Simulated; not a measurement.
# Computed against measured: atomisation enthalpy at 298 K

8 molecules with two or more fluorines; the atomisation enthalpy at 298 K in kJ/mol, computed less measured. Shapes, held fixed at every level: PBE0-D4/def2-TZVP. Flexible molecules stand in one conformer, not always the lowest. Thermal terms are harmonic and unscaled (PBE0-D4/def2-TZVP); the spin-orbit lowering of the free atoms is taken from their spectra. Programs: an electronic-structure code. Measured values: Active Thermochemical Tables, CRC Handbook of Chemistry and Physics, NIST-JANAF tables.

Levels: A = PBE-D4/def2-TZVPP; B = r2SCAN-D4/def2-TZVPP; C = wB97M-V/def2-TZVPP; D = CCSD(T)/CBS estimate.

```json
{"molecule": "NF3 (nitrogen trifluoride)", "from tabulated heats": "843", "A": "+162", "B": "+30", "C": "+22", "D": "-3"}
{"molecule": "CF4 (tetrafluoromethane)", "from tabulated heats": "1968", "A": "+113", "B": "+20", "C": "+9", "D": "-3"}
{"molecule": "SiH2F2 (SMILES F[SiH2]F)", "from tabulated heats": "1836", "A": "-36", "B": "-32", "C": "-27", "D": "-9"}
{"molecule": "SO2F2 (sulfuryl fluoride)", "from tabulated heats": "1693", "A": "+122", "B": "+30", "C": "-2", "D": "-3"}
{"molecule": "C2F3N (SMILES N#CC(F)(F)F)", "from tabulated heats": "2640", "A": "+177", "B": "+9", "C": "+15", "D": "-11"}
{"molecule": "C2HF3 (trifluoroethylene)", "from tabulated heats": "2378", "A": "+155", "B": "+33", "C": "+21", "D": "+2"}
{"molecule": "PF5 (pentafluorophosphorane)", "from tabulated heats": "2308", "A": "+46", "B": "-10", "C": "-7", "D": "-6"}
{"molecule": "C2Cl2F4 (dichlorotetrafluoroethane)", "from tabulated heats": "2931", "A": "+181", "B": "+32", "C": "+11", "D": "-22"}
```

Question: Sum up the errors.

Answer: 
| level | kind | mean error | mean absolute error | worst case |
| --- | --- | --- | --- | --- |
| PBE-D4/def2-TZVPP | GGA | +115.0 | 124.0 | C2Cl2F4 |
| r2SCAN-D4/def2-TZVPP | meta-GGA | +14.0 | 24.5 | C2HF3 |
| wB97M-V/def2-TZVPP | range-separated hybrid | +5.2 | 14.2 | SiH2F2 |
| CCSD(T)/CBS estimate | coupled cluster or CI | -6.9 | 7.4 | C2Cl2F4 |

On this set CCSD(T)/CBS estimate has the smallest mean absolute error and PBE-D4/def2-TZVPP the largest. PBE-D4/def2-TZVPP is too high in 7 of 8; r2SCAN-D4/def2-TZVPP is too high in 6 of 8; CCSD(T)/CBS estimate is too low in 7 of 8. The heats of SO2F2, C2F3N, PF5 come from older tables and can be uncertain by 10 kJ/mol or more. Heats of the atoms come from ATcT where it has them. The levels differ in basis as well as in method. With so many references in doubt the order of the levels isn't settled. The tabulated values of SiH2F2, C2HF3, C2Cl2F4 are in doubt (older tables, estimates, or at odds with other calculations) and kept here. Over the 5 molecules whose values aren't doubted the mean absolute errors are A 124.0; B 19.8; C 11.0; D 5.2. The CBS estimate extrapolates MP2 from def2-TZVPP and def2-QZVPP and adds CCSD(T) − MP2 in the triple-zeta set or, for some species, extrapolates the CCSD(T) correlation energy itself, cores frozen. The set is small.

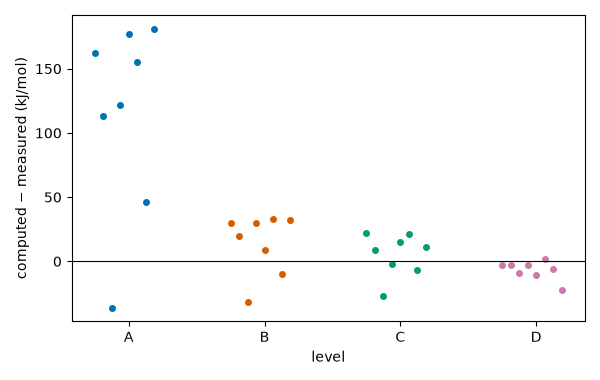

Errors of each level, one point a molecule.

Wall-clock times with 4 to 8 atoms in the input, where recorded: PBE-D4/def2-TZVPP single point (8 runs), 0.55 to 4.1 s each on 2 to 4 threads; r2SCAN-D4/def2-TZVPP single point (8 runs), 1.1 to 8 s each on 2 to 4 threads; wB97M-V/def2-TZVPP single point (8 runs), 2 to 20 s each on 2 to 4 threads; PBE0-D4/def2-TZVP vibrational analysis (8 runs), 4.1 to 83 s each on 2 to 4 threads, plus one NVIDIA H100 GPU for one of the runs. They ran on 2 to 4 threads of various AMD EPYC and Arm Neoverse processors (where recorded), plus one NVIDIA H100 GPU for one of the runs. This isn't a like-for-like benchmark. Some hosts and some GPUs were shared, and the program was a development build.
